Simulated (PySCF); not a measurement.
# C$_{4}$H$_{10}$OSi: what the fields show

| atom | x (Å) | y (Å) | z (Å) |
| --- | --- | --- | --- |
| C | 2.9444 | -0.0561 | 0.2313 |
| C | 1.8492 | -0.7106 | -0.1061 |
| C | 0.6073 | -0.0690 | -0.6356 |
| C | -0.5711 | -0.2701 | 0.3209 |
| Si | -2.1774 | 0.5321 | -0.3100 |
| O | -3.4183 | 0.2717 | 0.7112 |
| H | 3.8146 | -0.5542 | 0.6245 |
| H | 3.0176 | 1.0141 | 0.1228 |
| H | 1.7974 | -1.7858 | 0.0154 |
| H | 0.7789 | 0.9981 | -0.7869 |
| H | 0.3585 | -0.5103 | -1.6045 |
| H | -0.2934 | 0.1381 | 1.2969 |
| H | -0.7241 | -1.3416 | 0.4716 |
| H | -2.6698 | -0.1064 | -1.5232 |
| H | -1.9524 | 1.9723 | -0.4782 |
| H | -3.3688 | 0.4868 | 1.6384 |

Geometry: GFN2-xTB.

All numbers below come from PySCF, B3LYP/def2-SVPD, SCF density, gas phase.

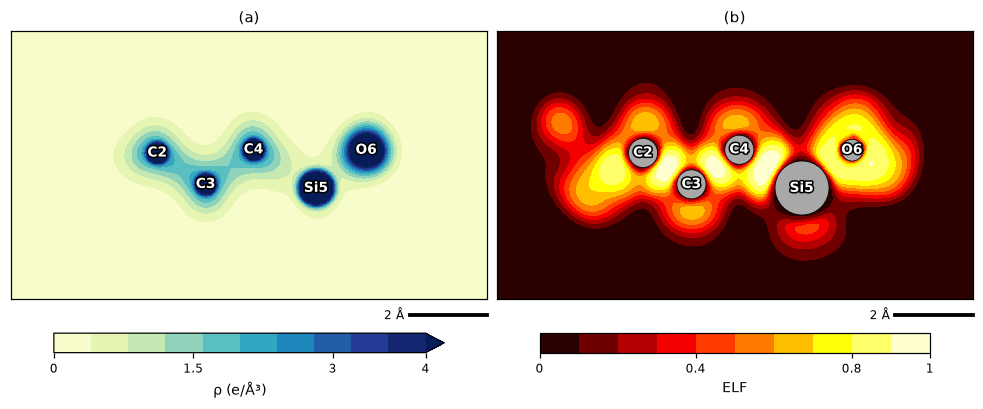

Figure 1. (a) electron density; (b) electron localisation function on the plane of atoms C3, C4 and Si5. Grey discs cover the atomic cores in the ELF map.

Question: Interpret the plot.

Answer:
- The section cuts through C, Si and O sites.
- Si–O (1.63 Å): ρ is about 1.1 e/Å³ halfway; the ELF peaks at about 0.90 between the atoms, as expected for a short, strongly polar bond.
- C–Si (1.90 Å): ρ at the midpoint is about 0.95 e/Å³; the ELF peaks at about 0.95 between the atoms, as expected for a shared electron pair.
- C–C (1.49 Å): ρ is about 1.8 e/Å³ halfway; the ELF peaks at about 0.95 between the atoms (a shared electron pair).
- The ELF also peaks beside O6, away from the bonds: lone-pair regions.

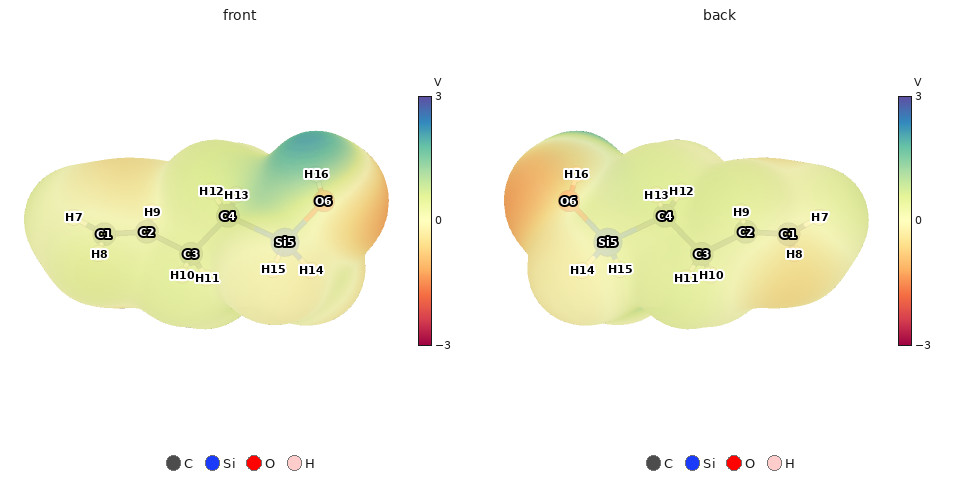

Figure 2. The electrostatic potential painted on the density surface at 0.001 e/bohr³, seen from the front and from behind; the colour scale runs from red (negative) to blue (positive).

Question: Describe the electrostatic potential map.

Answer: The most negative region (about −1.2 V, or −28 kcal/mol for a unit charge) lies over O6, the most positive (about +2.0 V, or +46 kcal/mol for a unit charge) over H16. O6 is a likely acceptor of a hydrogen bond.

The TDDFT B3LYP/def2-SVPD run behind this (16 atoms in its input) took 37 s on one thread of Arm Neoverse V1, with a peak memory of 0.81 GiB. The host was shared with other jobs, which can slow a run.
